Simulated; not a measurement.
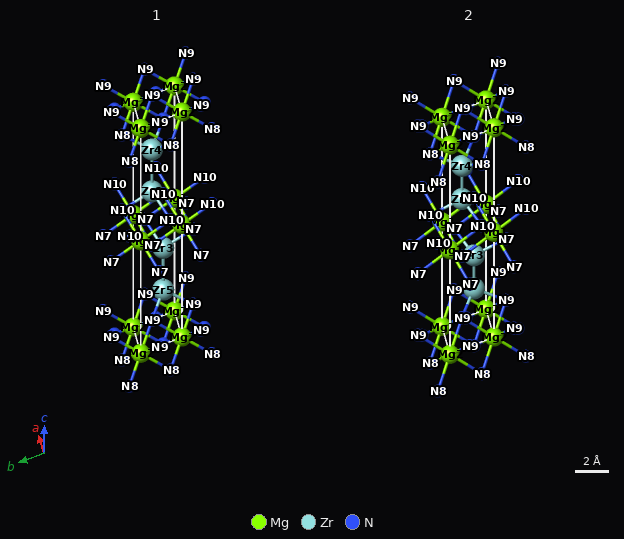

Two geometries of solid MgZr$_{2}$N$_{2}$ (a generated structure, set up in P6_3/mmc) (coarse preliminary run), drawn at one scale. One is the start of a relaxation, the other its converged end. Style: ball-and-stick. Shown: the cell of the calculation, from a free direction.

Method: DFT PBE, scalar-relativistic, plane waves, PAW. Settings: plane-wave cutoff 420 eV; k-point mesh 6 × 6 × 2; occupations gaussian; smearing width 0.1 eV; no spin polarisation; cell and atoms relaxed; force threshold 0.04 eV/Å; at most 70 steps.

Which one is relaxed?

Structure 1 is the relaxed one. The energy falls by 357 meV per atom in 5 accepted moves (6 points after the start). The largest force component goes from 4.2 to 0.022 eV/Å. The pressure goes from −3.66 to −0.05 GPa. At 1 point the geometry stayed and the basis and grid were re-selected for the new cell (energy shift of 0.7 meV per atom at most each time). The largest moves relative to the cell, 0.32 Å, are those of N7, N8, N9 and N10. N10 goes along −c. By element the largest moves are N 0.32 Å, Zr 0.22 Å. Mg stays in place. Cell: a = b 3.429 → 3.216 Å (−6.2 %), c 14.843 → 15.958 Å (+7.5 %). Volume −5.5 %. Some distances before and after: Zr3–Zr5 2.355 → 2.969 Å, Mg1–N10 2.503 → 2.285 Å, Zr3–Zr3 3.429 → 3.216 Å, Mg1–Zr3 3.215 → 3.118 Å. Bond angles that change, for instance: Mg1–N10–Zr6 169.1° → 176.6°, Zr6–N10–Zr6 101.2° → 94.1°, N8–Mg2–N8 86.5° → 89.4°. The space group stays P6_3/mmc (No. 194). Cost: 38 s on 1 thread of Intel(R) Xeon(R) Platinum 8488C (Sapphire Rapids), with other jobs on the host, peak memory 0.48 GiB.
